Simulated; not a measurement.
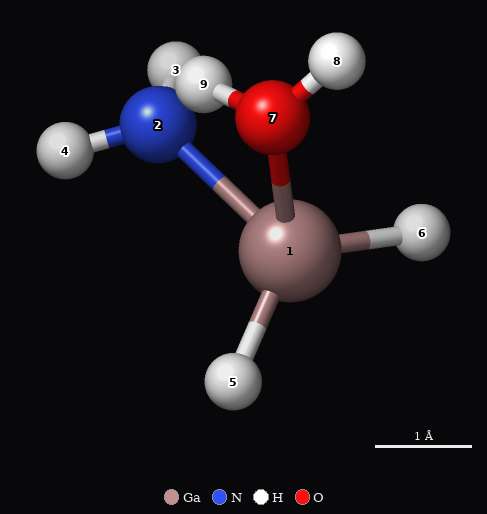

Figure 1. The input geometry (ball-and-stick view, seen at a tilt; atoms are numbered from 1 in the order of the input). Sticks mark near contacts.

## GaNH6O: molecular dynamics (part 1 of 5)

System: GaNH6O.
Method: RHF/def2-SVP.

It belongs to a series of runs on one base structure; here: dynamics from the highest image of the converged band. Figures and captions count atoms from 1; the log counts them from 0 in places.

Input
```yaml
crystal:
  periodic: [false, false, false]
  atoms:
    - { symbol: Ga, position_ang: [-0.025388, 0.163284, 0.085187] }
    - { symbol: "N", position_ang: [-0.033297, 0.120003, 2.081643] }
    - { symbol: H, position_ang: [-0.77111, -0.37385, 2.554424] }
    - { symbol: H, position_ang: [0.82434, -0.050011, 2.578964] }
    - { symbol: H, position_ang: [1.402449, 0.032016, -0.551713] }
    - { symbol: H, position_ang: [-1.364887, -0.390507, -0.532155] }
    - { symbol: O, position_ang: [-0.316195, 2.037694, 0.74183] }
    - { symbol: H, position_ang: [-1.070618, 2.585755, 0.585034] }
    - { symbol: H, position_ang: [-0.274693, 1.375817, 1.709387] }
basis:
  gaussian: { orbitals: def2-SVP }
hamiltonian:
  xc: hf
md:
  timestep: 0.5
  n_steps: 200
  ensemble: nve
  temperature: 100.0
  initial_velocities: maxwell_boltzmann
  seed: 7921
```

Run as:
```bash
dft run input.yaml --threads 1 --pin off --max-ram 2048MiB --backend cpu --events-out ev --progress --plain --runs-dir out
```

What the program printed
```
Engine: dft, aarch64-unknown-linux-gnu
Functional definition: HF
  exchange = exact_x
  correlation = 0
966 factors; integrals over basis functions are off by at most 4.1e-4 eV
mean field evaluation 1: about -55935.4269 eV, gradient 3.9e1 eV
mean field evaluation 2: about -55935.4646 eV, gradient 3.9e1 eV
mean field evaluation 4: about -55938.5209 eV, gradient 2.6e0 eV
mean field evaluation 8: about -55938.5472 eV, gradient 1.2e-4 eV
mean field -55938.54721277 eV, -2055.7036935601 hartree, gradient 1.1e-5 eV, S^2 0.000000; 0 other end points of the search recorded, 0 dependent functions left out
the calculation of the forces begins
reference -55938.54721277 eV, -2055.7036935601 hartree; 26, 26 occupied and 64, 64 virtual orbitals, 966 factors
md step     0: t =     0.00 fs  T =   100.0 K  F+E_penalty+E_count = -55938.54721277 eV  E_kin = 0.090482 eV  conserved = -55938.45673077 eV  (32 SCF iters)
these checks for a lower state are left out or cut short: starts, cluster_reference, orbital_swaps, neighbouring_geometries, increment
966 factors; integrals over basis functions are off by at most 4.1e-4 eV
mean field evaluation 16: about -55938.5453 eV, gradient 1.5e-5 eV
mean field -55938.54527083 eV, -2055.7036221952 hartree, gradient 1.9e-5 eV, S^2 0.000000; 0 other end points of the search recorded, 0 dependent functions left out
the calculation of the forces begins
reference -55938.54527083 eV, -2055.7036221952 hartree; 26, 26 occupied and 64, 64 virtual orbitals, 966 factors
md step     1: t =     0.50 fs  T =    97.9 K  F+E_penalty+E_count = -55938.54527083 eV  E_kin = 0.088589 eV  conserved = -55938.45668203 eV  (26 SCF iters)
[... from here on the SCF iterations and repeated set-up lines of each step are left out, up to the last step ...]
md step     2: t =     1.00 fs  T =    92.6 K  F+E_penalty+E_count = -55938.54038191 eV  E_kin = 0.083818 eV  conserved = -55938.45656424 eV  (26 SCF iters)
md step     3: t =     1.50 fs  T =    86.1 K  F+E_penalty+E_count = -55938.53438170 eV  E_kin = 0.077945 eV  conserved = -55938.45643712 eV  (26 SCF iters)
md step     4: t =     2.00 fs  T =    80.5 K  F+E_penalty+E_count = -55938.52924357 eV  E_kin = 0.072880 eV  conserved = -55938.45636330 eV  (27 SCF iters)
md step     5: t =     2.50 fs  T =    77.1 K  F+E_penalty+E_count = -55938.52611687 eV  E_kin = 0.069743 eV  conserved = -55938.45637437 eV  (25 SCF iters)
md step     6: t =     3.00 fs  T =    75.6 K  F+E_penalty+E_count = -55938.52483758 eV  E_kin = 0.068382 eV  conserved = -55938.45645534 eV  (27 SCF iters)
md step     7: t =     3.50 fs  T =    74.7 K  F+E_penalty+E_count = -55938.52415760 eV  E_kin = 0.067604 eV  conserved = -55938.45655351 eV  (26 SCF iters)
md step     8: t =     4.00 fs  T =    72.9 K  F+E_penalty+E_count = -55938.52255629 eV  E_kin = 0.065948 eV  conserved = -55938.45660799 eV  (26 SCF iters)
md step     9: t =     4.50 fs  T =    69.2 K  F+E_penalty+E_count = -55938.51918234 eV  E_kin = 0.062599 eV  conserved = -55938.45658314 eV  (26 SCF iters)
md step    10: t =     5.00 fs  T =    64.0 K  F+E_penalty+E_count = -55938.51440321 eV  E_kin = 0.057914 eV  conserved = -55938.45648964 eV  (27 SCF iters)
md step    11: t =     5.50 fs  T =    58.9 K  F+E_penalty+E_count = -55938.50964178 eV  E_kin = 0.053262 eV  conserved = -55938.45637955 eV  (27 SCF iters)
md step    12: t =     6.00 fs  T =    55.5 K  F+E_penalty+E_count = -55938.50657844 eV  E_kin = 0.050262 eV  conserved = -55938.45631617 eV  (26 SCF iters)
md step    13: t =     6.50 fs  T =    55.1 K  F+E_penalty+E_count = -55938.50618568 eV  E_kin = 0.049851 eV  conserved = -55938.45633454 eV  (25 SCF iters)
md step    14: t =     7.00 fs  T =    57.2 K  F+E_penalty+E_count = -55938.50818848 eV  E_kin = 0.051767 eV  conserved = -55938.45642104 eV  (27 SCF iters)
md step    15: t =     7.50 fs  T =    60.5 K  F+E_penalty+E_count = -55938.51126651 eV  E_kin = 0.054742 eV  conserved = -55938.45652409 eV  (27 SCF iters)
md step    16: t =     8.00 fs  T =    63.3 K  F+E_penalty+E_count = -55938.51383763 eV  E_kin = 0.057251 eV  conserved = -55938.45658669 eV  (27 SCF iters)
md step    17: t =     8.50 fs  T =    64.5 K  F+E_penalty+E_count = -55938.51494338 eV  E_kin = 0.058369 eV  conserved = -55938.45657428 eV  (27 SCF iters)
md step    18: t =     9.00 fs  T =    64.4 K  F+E_penalty+E_count = -55938.51479545 eV  E_kin = 0.058309 eV  conserved = -55938.45648646 eV  (27 SCF iters)
md step    19: t =     9.50 fs  T =    64.6 K  F+E_penalty+E_count = -55938.51478881 eV  E_kin = 0.058436 eV  conserved = -55938.45635301 eV  (27 SCF iters)
md step    20: t =    10.00 fs  T =    67.2 K  F+E_penalty+E_count = -55938.51703698 eV  E_kin = 0.060817 eV  conserved = -55938.45622040 eV  (27 SCF iters)
md step    21: t =    10.50 fs  T =    74.6 K  F+E_penalty+E_count = -55938.52364960 eV  E_kin = 0.067517 eV  conserved = -55938.45613217 eV  (27 SCF iters)
md step    22: t =    11.00 fs  T =    88.4 K  F+E_penalty+E_count = -55938.53606806 eV  E_kin = 0.079959 eV  conserved = -55938.45610954 eV  (34 SCF iters)
md step    23: t =    11.50 fs  T =   109.0 K  F+E_penalty+E_count = -55938.55476407 eV  E_kin = 0.098621 eV  conserved = -55938.45614260 eV  (33 SCF iters)
md step    24: t =    12.00 fs  T =   136.2 K  F+E_penalty+E_count = -55938.57941956 eV  E_kin = 0.123213 eV  conserved = -55938.45620680 eV  (34 SCF iters)
md step    25: t =    12.50 fs  T =   169.1 K  F+E_penalty+E_count = -55938.60934567 eV  E_kin = 0.153048 eV  conserved = -55938.45629789 eV  (33 SCF iters)
md step    26: t =    13.00 fs  T =   206.8 K  F+E_penalty+E_count = -55938.64361151 eV  E_kin = 0.187148 eV  conserved = -55938.45646309 eV  (34 SCF iters)
md step    27: t =    13.50 fs  T =   247.2 K  F+E_penalty+E_count = -55938.68043207 eV  E_kin = 0.223642 eV  conserved = -55938.45679003 eV  (34 SCF iters)
md step    28: t =    14.00 fs  T =   285.9 K  F+E_penalty+E_count = -55938.71600469 eV  E_kin = 0.258679 eV  conserved = -55938.45732572 eV  (34 SCF iters)
md step    29: t =    14.50 fs  T =   316.1 K  F+E_penalty+E_count = -55938.74399280 eV  E_kin = 0.286050 eV  conserved = -55938.45794281 eV  (34 SCF iters)
md step    30: t =    15.00 fs  T =   330.7 K  F+E_penalty+E_count = -55938.75752358 eV  E_kin = 0.299260 eV  conserved = -55938.45826352 eV  (34 SCF iters)
md step    31: t =    15.50 fs  T =   327.9 K  F+E_penalty+E_count = -55938.75455778 eV  E_kin = 0.296718 eV  conserved = -55938.45783990 eV  (34 SCF iters)
md step    32: t =    16.00 fs  T =   317.2 K  F+E_penalty+E_count = -55938.74371059 eV  E_kin = 0.287033 eV  conserved = -55938.45667790 eV  (33 SCF iters)
md step    33: t =    16.50 fs  T =   317.8 K  F+E_penalty+E_count = -55938.74320034 eV  E_kin = 0.287576 eV  conserved = -55938.45562406 eV  (34 SCF iters)
md step    34: t =    17.00 fs  T =   345.5 K  F+E_penalty+E_count = -55938.76840482 eV  E_kin = 0.312649 eV  conserved = -55938.45575602 eV  (34 SCF iters)
md step    35: t =    17.50 fs  T =   397.8 K  F+E_penalty+E_count = -55938.81706873 eV  E_kin = 0.359933 eV  conserved = -55938.45713584 eV  (34 SCF iters)
md step    36: t =    18.00 fs  T =   453.2 K  F+E_penalty+E_count = -55938.86876116 eV  E_kin = 0.410083 eV  conserved = -55938.45867806 eV  (34 SCF iters)
md step    37: t =    18.50 fs  T =   487.2 K  F+E_penalty+E_count = -55938.90017370 eV  E_kin = 0.440817 eV  conserved = -55938.45935643 eV  (34 SCF iters)
md step    38: t =    19.00 fs  T =   487.6 K  F+E_penalty+E_count = -55938.90016872 eV  E_kin = 0.441161 eV  conserved = -55938.45900798 eV  (35 SCF iters)
md step    39: t =    19.50 fs  T =   458.6 K  F+E_penalty+E_count = -55938.87297554 eV  E_kin = 0.414909 eV  conserved = -55938.45806640 eV  (35 SCF iters)
md step    40: t =    20.00 fs  T =   414.8 K  F+E_penalty+E_count = -55938.83236861 eV  E_kin = 0.375358 eV  conserved = -55938.45701091 eV  (35 SCF iters)
md step    41: t =    20.50 fs  T =   374.0 K  F+E_penalty+E_count = -55938.79450592 eV  E_kin = 0.338383 eV  conserved = -55938.45612315 eV  (35 SCF iters)
md step    42: t =    21.00 fs  T =   351.2 K  F+E_penalty+E_count = -55938.77332138 eV  E_kin = 0.317796 eV  conserved = -55938.45552507 eV  (34 SCF iters)
md step    43: t =    21.50 fs  T =   357.0 K  F+E_penalty+E_count = -55938.77829544 eV  E_kin = 0.323012 eV  conserved = -55938.45528381 eV  (34 SCF iters)
md step    44: t =    22.00 fs  T =   395.4 K  F+E_penalty+E_count = -55938.81319497 eV  E_kin = 0.357725 eV  conserved = -55938.45546960 eV  (34 SCF iters)
md step    45: t =    22.50 fs  T =   462.9 K  F+E_penalty+E_count = -55938.87496588 eV  E_kin = 0.418821 eV  conserved = -55938.45614462 eV  (35 SCF iters)
md step    46: t =    23.00 fs  T =   547.8 K  F+E_penalty+E_count = -55938.95296055 eV  E_kin = 0.495661 eV  conserved = -55938.45729975 eV  (35 SCF iters)
md step    47: t =    23.50 fs  T =   630.8 K  F+E_penalty+E_count = -55939.02949392 eV  E_kin = 0.570751 eV  conserved = -55938.45874326 eV  (35 SCF iters)
md step    48: t =    24.00 fs  T =   689.1 K  F+E_penalty+E_count = -55939.08342535 eV  E_kin = 0.623470 eV  conserved = -55938.45995519 eV  (34 SCF iters)
md step    49: t =    24.50 fs  T =   705.7 K  F+E_penalty+E_count = -55939.09864566 eV  E_kin = 0.638560 eV  conserved = -55938.46008546 eV  (34 SCF iters)
md step    50: t =    25.00 fs  T =   683.2 K  F+E_penalty+E_count = -55939.07666036 eV  E_kin = 0.618166 eV  conserved = -55938.45849430 eV  (35 SCF iters)
md step    51: t =    25.50 fs  T =   650.6 K  F+E_penalty+E_count = -55939.04449597 eV  E_kin = 0.588640 eV  conserved = -55938.45585569 eV  (34 SCF iters)
md step    52: t =    26.00 fs  T =   650.3 K  F+E_penalty+E_count = -55939.04280245 eV  E_kin = 0.588441 eV  conserved = -55938.45436136 eV  (34 SCF iters)
md step    53: t =    26.50 fs  T =   705.4 K  F+E_penalty+E_count = -55939.09378486 eV  E_kin = 0.638249 eV  conserved = -55938.45553596 eV  (34 SCF iters)
md step    54: t =    27.00 fs  T =   797.6 K  F+E_penalty+E_count = -55939.17995264 eV  E_kin = 0.721722 eV  conserved = -55938.45823037 eV  (34 SCF iters)
md step    55: t =    27.50 fs  T =   884.2 K  F+E_penalty+E_count = -55939.26015719 eV  E_kin = 0.800023 eV  conserved = -55938.46013437 eV  (33 SCF iters)
md step    56: t =    28.00 fs  T =   931.4 K  F+E_penalty+E_count = -55939.30299296 eV  E_kin = 0.842724 eV  conserved = -55938.46026943 eV  (33 SCF iters)
md step    57: t =    28.50 fs  T =   932.5 K  F+E_penalty+E_count = -55939.30294278 eV  E_kin = 0.843779 eV  conserved = -55938.45916405 eV  (34 SCF iters)
md step    58: t =    29.00 fs  T =   902.5 K  F+E_penalty+E_count = -55939.27434753 eV  E_kin = 0.816628 eV  conserved = -55938.45771917 eV  (34 SCF iters)
md step    59: t =    29.50 fs  T =   864.0 K  F+E_penalty+E_count = -55939.23828637 eV  E_kin = 0.781769 eV  conserved = -55938.45651745 eV  (34 SCF iters)
md step    60: t =    30.00 fs  T =   837.1 K  F+E_penalty+E_count = -55939.21318620 eV  E_kin = 0.757414 eV  conserved = -55938.45577209 eV  (34 SCF iters)
md step    61: t =    30.50 fs  T =   834.8 K  F+E_penalty+E_count = -55939.21085313 eV  E_kin = 0.755354 eV  conserved = -55938.45549907 eV  (34 SCF iters)
md step    62: t =    31.00 fs  T =   862.1 K  F+E_penalty+E_count = -55939.23573942 eV  E_kin = 0.780072 eV  conserved = -55938.45566693 eV  (34 SCF iters)
md step    63: t =    31.50 fs  T =   916.2 K  F+E_penalty+E_count = -55939.28523517 eV  E_kin = 0.828969 eV  conserved = -55938.45626660 eV  (34 SCF iters)
md step    64: t =    32.00 fs  T =   986.5 K  F+E_penalty+E_count = -55939.34991352 eV  E_kin = 0.892622 eV  conserved = -55938.45729178 eV  (33 SCF iters)
md step    65: t =    32.50 fs  T =  1055.9 K  F+E_penalty+E_count = -55939.41403004 eV  E_kin = 0.955409 eV  conserved = -55938.45862148 eV  (33 SCF iters)
md step    66: t =    33.00 fs  T =  1103.2 K  F+E_penalty+E_count = -55939.45802740 eV  E_kin = 0.998193 eV  conserved = -55938.45983436 eV  (32 SCF iters)
md step    67: t =    33.50 fs  T =  1111.2 K  F+E_penalty+E_count = -55939.46557066 eV  E_kin = 1.005431 eV  conserved = -55938.46013926 eV  (32 SCF iters)
md step    68: t =    34.00 fs  T =  1079.2 K  F+E_penalty+E_count = -55939.43535837 eV  E_kin = 0.976524 eV  conserved = -55938.45883480 eV  (33 SCF iters)
md step    69: t =    34.50 fs  T =  1031.9 K  F+E_penalty+E_count = -55939.39007012 eV  E_kin = 0.933670 eV  conserved = -55938.45640031 eV  (33 SCF iters)
md step    70: t =    35.00 fs  T =  1008.4 K  F+E_penalty+E_count = -55939.36732116 eV  E_kin = 0.912454 eV  conserved = -55938.45486744 eV  (34 SCF iters)
md step    71: t =    35.50 fs  T =  1032.3 K  F+E_penalty+E_count = -55939.38983644 eV  E_kin = 0.934015 eV  conserved = -55938.45582181 eV  (33 SCF iters)
md step    72: t =    36.00 fs  T =  1088.8 K  F+E_penalty+E_count = -55939.44342460 eV  E_kin = 0.985146 eV  conserved = -55938.45827824 eV  (33 SCF iters)
md step    73: t =    36.50 fs  T =  1139.1 K  F+E_penalty+E_count = -55939.49071750 eV  E_kin = 1.030713 eV  conserved = -55938.46000447 eV  (34 SCF iters)
md step    74: t =    37.00 fs  T =  1152.9 K  F+E_penalty+E_count = -55939.50321824 eV  E_kin = 1.043151 eV  conserved = -55938.46006704 eV  (33 SCF iters)
md step    75: t =    37.50 fs  T =  1124.6 K  F+E_penalty+E_count = -55939.47663320 eV  E_kin = 1.017586 eV  conserved = -55938.45904705 eV  (33 SCF iters)
md step    76: t =    38.00 fs  T =  1067.9 K  F+E_penalty+E_count = -55939.42411049 eV  E_kin = 0.966289 eV  conserved = -55938.45782137 eV  (33 SCF iters)
md step    77: t =    38.50 fs  T =  1002.1 K  F+E_penalty+E_count = -55939.36352614 eV  E_kin = 0.906677 eV  conserved = -55938.45684928 eV  (32 SCF iters)
md step    78: t =    39.00 fs  T =   943.5 K  F+E_penalty+E_count = -55939.30992076 eV  E_kin = 0.853708 eV  conserved = -55938.45621318 eV  (32 SCF iters)
md step    79: t =    39.50 fs  T =   903.6 K  F+E_penalty+E_count = -55939.27347931 eV  E_kin = 0.817592 eV  conserved = -55938.45588683 eV  (33 SCF iters)
md step    80: t =    40.00 fs  T =   888.1 K  F+E_penalty+E_count = -55939.25947472 eV  E_kin = 0.803581 eV  conserved = -55938.45589396 eV  (32 SCF iters)
md step    81: t =    40.50 fs  T =   896.8 K  F+E_penalty+E_count = -55939.26777080 eV  E_kin = 0.811454 eV  conserved = -55938.45631665 eV  (32 SCF iters)
md step    82: t =    41.00 fs  T =   922.3 K  F+E_penalty+E_count = -55939.29169934 eV  E_kin = 0.834499 eV  conserved = -55938.45720061 eV  (32 SCF iters)
md step    83: t =    41.50 fs  T =   949.7 K  F+E_penalty+E_count = -55939.31773146 eV  E_kin = 0.859329 eV  conserved = -55938.45840217 eV  (32 SCF iters)
md step    84: t =    42.00 fs  T =   960.2 K  F+E_penalty+E_count = -55939.32822372 eV  E_kin = 0.868785 eV  conserved = -55938.45943830 eV  (34 SCF iters)
md step    85: t =    42.50 fs  T =   939.0 K  F+E_penalty+E_count = -55939.30917930 eV  E_kin = 0.849640 eV  conserved = -55938.45953964 eV  (34 SCF iters)
md step    86: t =    43.00 fs  T =   887.8 K  F+E_penalty+E_count = -55939.26152736 eV  E_kin = 0.803313 eV  conserved = -55938.45821479 eV  (33 SCF iters)
md step    87: t =    43.50 fs  T =   829.9 K  F+E_penalty+E_count = -55939.20710728 eV  E_kin = 0.750954 eV  conserved = -55938.45615328 eV  (33 SCF iters)
md step    88: t =    44.00 fs  T =   798.1 K  F+E_penalty+E_count = -55939.17724375 eV  E_kin = 0.722112 eV  conserved = -55938.45513131 eV  (33 SCF iters)
md step    89: t =    44.50 fs  T =   807.8 K  F+E_penalty+E_count = -55939.18704322 eV  E_kin = 0.730909 eV  conserved = -55938.45613380 eV  (33 SCF iters)
md step    90: t =    45.00 fs  T =   843.8 K  F+E_penalty+E_count = -55939.22161294 eV  E_kin = 0.763512 eV  conserved = -55938.45810139 eV  (34 SCF iters)
md step    91: t =    45.50 fs  T =   874.6 K  F+E_penalty+E_count = -55939.25076278 eV  E_kin = 0.791399 eV  conserved = -55938.45936389 eV  (33 SCF iters)
md step    92: t =    46.00 fs  T =   877.4 K  F+E_penalty+E_count = -55939.25327718 eV  E_kin = 0.793897 eV  conserved = -55938.45937995 eV  (34 SCF iters)
md step    93: t =    46.50 fs  T =   848.5 K  F+E_penalty+E_count = -55939.22633890 eV  E_kin = 0.767718 eV  conserved = -55938.45862117 eV  (33 SCF iters)
md step    94: t =    47.00 fs  T =   798.2 K  F+E_penalty+E_count = -55939.17985271 eV  E_kin = 0.722183 eV  conserved = -55938.45766926 eV  (32 SCF iters)
md step    95: t =    47.50 fs  T =   741.7 K  F+E_penalty+E_count = -55939.12788645 eV  E_kin = 0.671075 eV  conserved = -55938.45681166 eV  (33 SCF iters)
md step    96: t =    48.00 fs  T =   693.7 K  F+E_penalty+E_count = -55939.08377637 eV  E_kin = 0.627639 eV  conserved = -55938.45613713 eV  (32 SCF iters)
md step    97: t =    48.50 fs  T =   665.9 K  F+E_penalty+E_count = -55939.05820505 eV  E_kin = 0.602495 eV  conserved = -55938.45571051 eV  (33 SCF iters)
md step    98: t =    49.00 fs  T =   665.6 K  F+E_penalty+E_count = -55939.05787933 eV  E_kin = 0.602242 eV  conserved = -55938.45563780 eV  (33 SCF iters)
md step    99: t =    49.50 fs  T =   693.8 K  F+E_penalty+E_count = -55939.08381555 eV  E_kin = 0.627784 eV  conserved = -55938.45603158 eV  (33 SCF iters)
md step   100: t =    50.00 fs  T =   743.6 K  F+E_penalty+E_count = -55939.12973625 eV  E_kin = 0.672816 eV  conserved = -55938.45692072 eV  (32 SCF iters)
md step   101: t =    50.50 fs  T =   800.0 K  F+E_penalty+E_count = -55939.18197072 eV  E_kin = 0.723844 eV  conserved = -55938.45812650 eV  (33 SCF iters)
md step   102: t =    51.00 fs  T =   843.9 K  F+E_penalty+E_count = -55939.22269898 eV  E_kin = 0.763545 eV  conserved = -55938.45915376 eV  (32 SCF iters)
md step   103: t =    51.50 fs  T =   860.5 K  F+E_penalty+E_count = -55939.23785612 eV  E_kin = 0.778577 eV  conserved = -55938.45927873 eV  (32 SCF iters)
md step   104: t =    52.00 fs  T =   850.6 K  F+E_penalty+E_count = -55939.22773634 eV  E_kin = 0.769648 eV  conserved = -55938.45808813 eV  (34 SCF iters)
md step   105: t =    52.50 fs  T =   835.2 K  F+E_penalty+E_count = -55939.21193958 eV  E_kin = 0.755675 eV  conserved = -55938.45626455 eV  (33 SCF iters)
md step   106: t =    53.00 fs  T =   843.0 K  F+E_penalty+E_count = -55939.21821320 eV  E_kin = 0.762794 eV  conserved = -55938.45541894 eV  (33 SCF iters)
md step   107: t =    53.50 fs  T =   887.1 K  F+E_penalty+E_count = -55939.25910535 eV  E_kin = 0.802710 eV  conserved = -55938.45639548 eV  (34 SCF iters)
md step   108: t =    54.00 fs  T =   952.5 K  F+E_penalty+E_count = -55939.32008896 eV  E_kin = 0.861867 eV  conserved = -55938.45822165 eV  (34 SCF iters)
md step   109: t =    54.50 fs  T =  1009.8 K  F+E_penalty+E_count = -55939.37307026 eV  E_kin = 0.913654 eV  conserved = -55938.45941576 eV  (34 SCF iters)
md step   110: t =    55.00 fs  T =  1037.2 K  F+E_penalty+E_count = -55939.39797166 eV  E_kin = 0.938460 eV  conserved = -55938.45951210 eV  (34 SCF iters)
md step   111: t =    55.50 fs  T =  1030.0 K  F+E_penalty+E_count = -55939.39093143 eV  E_kin = 0.932004 eV  conserved = -55938.45892723 eV  (34 SCF iters)
md step   112: t =    56.00 fs  T =   996.0 K  F+E_penalty+E_count = -55939.35934359 eV  E_kin = 0.901201 eV  conserved = -55938.45814261 eV  (35 SCF iters)
md step   113: t =    56.50 fs  T =   947.6 K  F+E_penalty+E_count = -55939.31477519 eV  E_kin = 0.857400 eV  conserved = -55938.45737534 eV  (35 SCF iters)
```

Run time: the run behind this (9 atoms in its input) needed 5.5 min (wall time) on one thread of Arm Neoverse V1, with a peak memory of 0.17 GiB. The host was shared with other jobs. The program was a development build.
